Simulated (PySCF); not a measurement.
## Geometry relaxation of AlH3

AlH3, computed with RKS PBE0-D4/def2-TZVP, density fitting (PySCF 2.14.0).

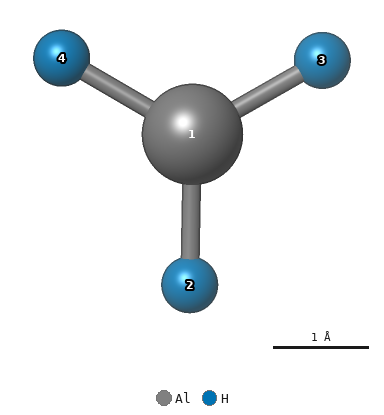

The structure as given in the input (ball-and-stick view, seen on its broad side; atoms are numbered from 1 in the order of the input). Sticks mark near contacts. Bond lengths as drawn: Al–H 1.60 Å.

## Input
```python
import json, numpy as np
from pyscf import gto, scf, dft, mp, cc
EV, BOHR = 27.211386245988, 0.529177210903
mol = gto.M(atom="""
Al -0.944286 -0.524855 -0.200916
H -0.989199 -0.745844 1.379839
H -0.480634 -1.738609 -1.126562
H -1.836643 0.636519 -0.832904
""", basis="def2-tzvp", charge=0, spin=0, max_memory=7225, verbose=0)
def mean_field(mol, dm=None):
    mf = dft.RKS(mol, xc="pbe0").density_fit()
    mf.conv_tol = 1e-9; mf.grids.level = 4
    mf.kernel(dm0=dm)
    if not mf.converged: mf = mf.newton().run(mf.mo_coeff, mf.mo_occ)
    assert mf.converged
    return mf
def d4(mol):
    from pyscf.dispersion.dftd4 import DFTD4Dispersion
    real = gto.M(atom=[(mol.atom_pure_symbol(i), mol.atom_coord(i)) for i in range(4)], unit='B', charge=mol.charge, spin=None, basis='def2-svp', verbose=0)
    r = DFTD4Dispersion(real, xc="pbe0", atm=True).get_dispersion(grad=True); return r["energy"], r["gradient"]
def energy_and_gradient(mol, dm=None):
    mf = mean_field(mol, dm); e, g = d4(mol)
    return mf, (mf.e_tot + e) * EV, (mf.nuc_grad_method().kernel()[:4] + g) * EV / BOHR
out = {}
# rational-function steps on a BFGS-updated Hessian; the first Hessian (eV/A^2) comes from GFN2-xTB
H = np.load("h0.npy"); x = mol.atom_coords(unit="A").ravel(); dm = old = None; trust = 0.2; steps = []
for it in range(90):
    mol.set_geom_(x.reshape(-1, 3), unit="A"); mf, e, g = energy_and_gradient(mol, dm); g = g.ravel(); dm = mf.make_rdm1()
    print(f"relax step {it + 1}: E = {e:.6f} eV, largest force component {abs(g).max():.4f} eV/A", flush=True); steps.append([e, x.reshape(-1, 3).tolist(), (-g).reshape(-1, 3).tolist()])
    if abs(g).max() < 0.008: out['converged'] = True; break
    if old is not None:
        s, z = x - old[0], g - old[1]
        if s @ z > 1e-8: H = H + np.outer(z, z) / (s @ z) - np.outer(H @ s, H @ s) / (s @ H @ s)
        trust = max(0.03, trust / 2) if e > old[2] + 1e-4 else min(0.35, trust * 1.3)
    w, V = np.linalg.eigh(H); w = np.maximum(abs(w), 0.08); f = V.T @ g; M = np.diag(np.append(w, 0.0)); M[-1, :-1] = M[:-1, -1] = f
    dx = V @ (-f / (w - np.linalg.eigvalsh(M)[0])); big = np.linalg.norm(dx.reshape(-1, 3), axis=1).max(); dx *= min(1, trust / big)
    old = (x, g, e); x = x + dx
out.update(energy=e, forces=steps[-1][2], positions=steps[-1][1], steps=steps)
out['s2'] = mf.spin_square()[0]; out['nelec'] = mol.nelec
print(f"Total energy {out['energy']:.6f} eV, <S^2> {out['s2']:.4f}")
json.dump(out, open("out.json", "w"), default=float)
```

Run on 4 threads of Intel Xeon, 31 GiB of memory available, shared host.

Command:
```bash
OMP_NUM_THREADS=4 python run.py
```

## The program's output
```
relax step 1: E = -6641.661416 eV, largest force component 0.8017 eV/A
relax step 2: E = -6641.741923 eV, largest force component 0.1506 eV/A
relax step 3: E = -6641.744790 eV, largest force component 0.0566 eV/A
relax step 4: E = -6641.744756 eV, largest force component 0.0892 eV/A
relax step 5: E = -6641.744889 eV, largest force component 0.0349 eV/A
relax step 6: E = -6641.744946 eV, largest force component 0.0144 eV/A
relax step 7: E = -6641.744964 eV, largest force component 0.0031 eV/A
```

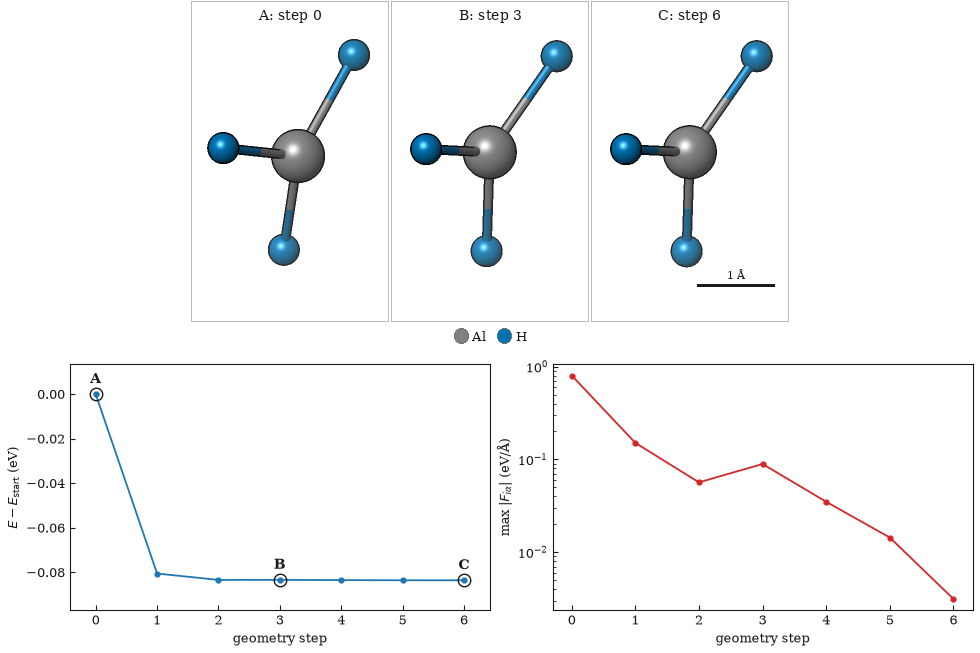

Frames of the relaxation (ball-and-stick view, seen at a tilt) above the curves, on which the letters mark them (the first geometry is step 0 here and step 1 in the log).

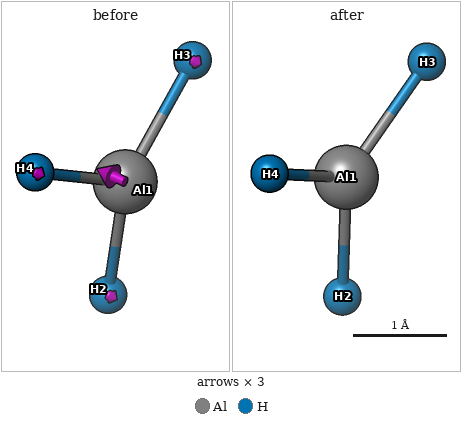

Before (left) and after (right) the relaxation, at one scale (ball-and-stick view, seen at a tilt). The pink arrows give the displacements, magnified 3 times. The largest move after the best rigid fit is that of Al1, 0.14 Å. Largest moves by element: Al 0.14 Å, H 0.05 Å. Among the contacts that change: Al1–H2 1.597 → 1.586 Å. After 6 geometry steps the energy has fallen by 0.084 eV. The largest force component goes from 0.8 to 0.0031 eV/Å. (Atoms are counted from 1 in the order of the input.)

```
Total energy -6641.744964 eV, <S^2> 0.0000
```

## Trajectory as extended XYZ (Å, eV, eV/Å), 7 frames, from step=1 to step=7
```
4
Properties=species:S:1:pos:R:3:forces:R:3 step=1 energy=-6641.66142
Al   -0.9443   -0.5249   -0.2009   -0.8017  -0.4666   0.0571
H    -0.9892   -0.7458    1.3798    0.2629   0.1624  -0.1005
H    -0.4806   -1.7386   -1.1266    0.2329   0.2163   0.0302
H    -1.8366    0.6365   -0.8329    0.3060   0.0878   0.0133
4
Properties=species:S:1:pos:R:3:forces:R:3 step=2 energy=-6641.74192
Al   -1.0399   -0.5802   -0.1956   -0.1506  -0.0847  -0.0035
H    -0.9571   -0.7276    1.3802    0.0510   0.0273   0.0152
H    -0.4501   -1.7178   -1.1290    0.0532   0.0227  -0.0068
H    -1.8036    0.6528   -0.8360    0.0464   0.0348  -0.0049
4
Properties=species:S:1:pos:R:3:forces:R:3 step=3 energy=-6641.74479
Al   -1.0629   -0.5931   -0.1961    0.0041  -0.0041   0.0327
H    -0.9401   -0.7184    1.3844   -0.0046   0.0045  -0.0566
H    -0.4453   -1.7181   -1.1312   -0.0115   0.0204   0.0150
H    -1.8025    0.6568   -0.8376    0.0120  -0.0207   0.0089
4
Properties=species:S:1:pos:R:3:forces:R:3 step=4 energy=-6641.74476
Al   -1.0634   -0.5942   -0.1923   -0.0015   0.0167  -0.0892
H    -0.9675   -0.7333    1.3794    0.0020  -0.0075   0.0663
H    -0.4341   -1.7088   -1.1302   -0.0052   0.0041   0.0112
H    -1.7858    0.6635   -0.8374    0.0047  -0.0133   0.0117
4
Properties=species:S:1:pos:R:3:forces:R:3 step=5 energy=-6641.74489
Al   -1.0627   -0.5930   -0.1962    0.0034  -0.0059   0.0349
H    -0.9422   -0.7191    1.3802    0.0001   0.0004  -0.0009
H    -0.4459   -1.7147   -1.1287    0.0113  -0.0199  -0.0191
H    -1.7998    0.6539   -0.8359   -0.0147   0.0255  -0.0149
4
Properties=species:S:1:pos:R:3:forces:R:3 step=6 energy=-6641.74495
Al   -1.0623   -0.5930   -0.1953   -0.0022  -0.0008   0.0031
H    -0.9489   -0.7231    1.3823   -0.0003   0.0015  -0.0144
H    -0.4423   -1.7150   -1.1304   -0.0038   0.0085   0.0066
H    -1.7971    0.6583   -0.8373    0.0063  -0.0093   0.0047
4
Properties=species:S:1:pos:R:3:forces:R:3 step=7 energy=-6641.74496
Al   -1.0627   -0.5932   -0.1951    0.0005  -0.0006  -0.0031
H    -0.9502   -0.7237    1.3812    0.0001  -0.0002   0.0024
H    -0.4415   -1.7137   -1.1299   -0.0004   0.0006   0.0007
H    -1.7962    0.6578   -0.8370   -0.0002   0.0002   0.0001
```

## Results in brief

| quantity | value |
| --- | --- |
| outcome | converged |
| total energy | −6641.7450 eV |
| largest force (length of the vector) at the end | 0.003 eV/Å |
| wall time | 6.9 s (CPU time 22 s) |
| peak memory | 0.56 GiB |
